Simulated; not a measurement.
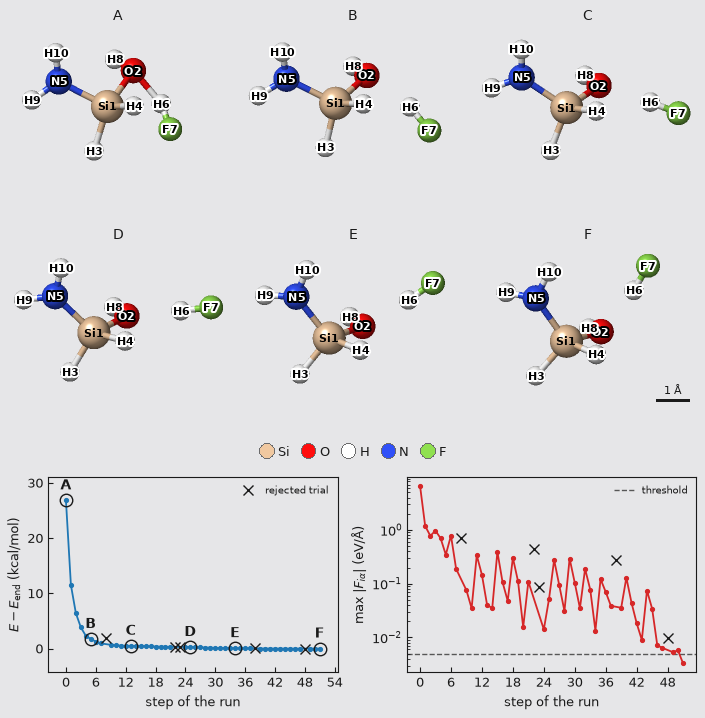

Frames of a relaxation of SiNH$_{6}$OF (started from a transition state, displaced along its imaginary mode), marked on the history of the run. A ball-and-stick model, seen at a tilt.

Level of theory: RKS PBE0-D4/def2-TZVP.

Input
```yaml
crystal:
  periodic: [false, false, false]
  atoms:
    - {symbol: Si, position_ang: [-0.447139, 0.058698, -0.109664]}
    - {symbol: O, position_ang: [0.740908, -0.904844, 0.710233]}
    - {symbol: H, position_ang: [-0.728864, -0.117201, -1.565192]}
    - {symbol: H, position_ang: [-1.655862, 0.012524, 0.754878]}
    - {symbol: N, position_ang: [0.351514, 1.549909, -0.107390]}
    - {symbol: H, position_ang: [0.001445, -1.904446, 0.230349]}
    - {symbol: F, position_ang: [-0.699673, -2.193122, -0.188276]}
    - {symbol: H, position_ang: [1.642721, -0.687192, 0.460673]}
    - {symbol: H, position_ang: [0.284705, 2.129049, -0.928951]}
    - {symbol: H, position_ang: [0.510245, 2.056625, 0.743241]}
basis:
  gaussian: {orbitals: def2-TZVP}
hamiltonian: {xc: pbe0, dispersion: d4}
relax: {f_tol: 0.005, max_steps: 200}
```

Launched with:
```bash
dft run in.yaml --threads 4 --pin off --events-out ev --progress --plain --max-ram 9574MiB
```

Describe the path.

Answer. The energy falls by 26.8 kcal/mol in 46 accepted moves (51 points after the start). Largest force component: 6.7 eV/Å at the start, 0.0033 eV/Å at the end. The line search rejected the trial steps at points 8, 22, 23, 38, 48 of the run, counted from 0. The atom that moves furthest after the best rigid fit is F7 (2.57 Å). By element the largest moves are F 2.57 Å, H 1.60 Å, O 1.32 Å, Si 0.60 Å, N 0.37 Å. Some distances before and after: Si1–F7 2.267 → 3.457 Å, Si1–H6 2.042 → 2.734 Å, O2–H6 1.333 → 1.665 Å, H6–F7 0.866 → 0.944 Å. Bond angles that change, for instance: O2–Si1–N5 99.5° → 115.9°, O2–Si1–H3 121.6° → 107.8°, H3–Si1–N5 101.2° → 106.8°. Among other motions, groups turn about Si1–O2 by about 30°. The run took 78 s on 4 threads of Arm Neoverse V2 (shared host). From step 0 to 5: F7 moves most (0.83 Å), energy −25.1 kcal/mol. From step 5 to 13: F7 moves most (0.65 Å), energy −1.24 kcal/mol. From step 13 to 25: F7 moves most (0.71 Å), energy −0.22 kcal/mol. From step 25 to 34: F7 moves most (0.77 Å), energy −0.20 kcal/mol. From step 34 to 51: F7 moves most (0.64 Å), energy −0.07 kcal/mol.

```
step  E − E(0), kcal/mol  largest force component, eV/Å      note
   0                0.00                         6.6796          
   1              -15.32                         1.1819          
   2              -20.43                         0.7771          
   3              -22.98                         0.9722          
   4              -24.50                         0.6964          
   5              -25.08                         0.3464          
   6              -25.54                         0.7876          
   7              -25.87                         0.1884          
   8              -24.96                         0.7221  rejected
   9              -26.13                         0.0754          
  10              -26.24                         0.0348          
  12              -26.31                         0.1463          
  14              -26.35                         0.0351          
  16              -26.40                         0.1069          
  19              -26.46                         0.1108          
  21              -26.50                         0.1094          
  23              -26.50                         0.0886  rejected
  25              -26.54                         0.0513          
  27              -26.59                         0.0927          
  29              -26.63                         0.2940          
  32              -26.72                         0.1885          
  34              -26.75                         0.0134          
  36              -26.77                         0.0702          
  38              -26.77                         0.2796  rejected
  40              -26.80                         0.1295          
  42              -26.81                         0.0184          
  45              -26.81                         0.0342          
  47              -26.82                         0.0064          
  49              -26.82                         0.0053          
  51              -26.82                         0.0033
```
